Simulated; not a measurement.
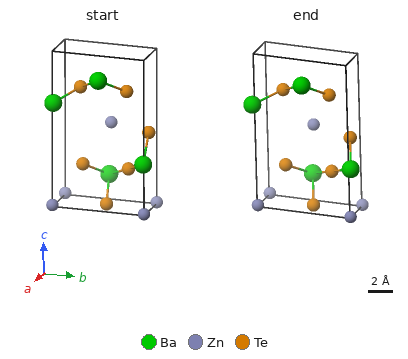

The structure of crystalline Ba2ZnTe3 (a generated structure, set up in P1) (coarse preliminary run) before (left) and after (right) a relaxation, at one scale.

A ball-and-stick model of the cell of the calculation, seen slightly off an axis.

The calculation used an electronic-structure code, DFT PBE, scalar-relativistic, plane waves, PAW. Set-up: plane-wave cutoff 420 eV; k-point mesh 4 × 4 × 2; occupations gaussian; smearing width 0.2 eV; no spin polarisation; cell and atoms relaxed; force threshold 0.025 eV/Å; at most 60 steps.

**Summarise the run.**

The run was cut off at its time limit before the relaxation converged, so the last structure is only a point on the way. After 2 geometry steps the energy has fallen by 0.840 eV per cell of the calculation. Largest force component: 1.1 eV/Å at the start, 0.34 eV/Å at the end. Pressure: 0.17 GPa at the start and −0.23 GPa at the end. The largest move relative to the cell is that of a Ba atom, 0.31 Å roughly along [2 3 0]. Largest moves by element: Ba 0.31 Å, Te 0.24 Å, Zn 0.06 Å. The drawn cell changes as follows: a 5.136 → 5.118 Å (−0.4 %), b 8.078 → 8.211 Å (+1.7 %), c 13.757 → 13.512 Å (−1.8 %), α 93.6° → 96.4°, β 89.7° → 89.9°, γ 91.9° → 90.3°; the volume changes by −0.9 %. Among the contacts that change: Ba–Te 3.102 → 3.490 Å, Ba–Te 3.656 → 3.363 Å, Ba–Te 3.743 → 3.451 Å, Ba–Te 3.290 → 3.496 Å. Bond angles that change, for instance: Te–Ba–Te 139.6° → 126.6°, Te–Ba–Te 139.3° → 126.3°, Te–Ba–Te 138.7° → 150.6°. The space group stays P1 (No. 1). The run took 9.3 min on 1 thread of Arm Neoverse V2, with other jobs on the host, peak memory 1.2 GiB.
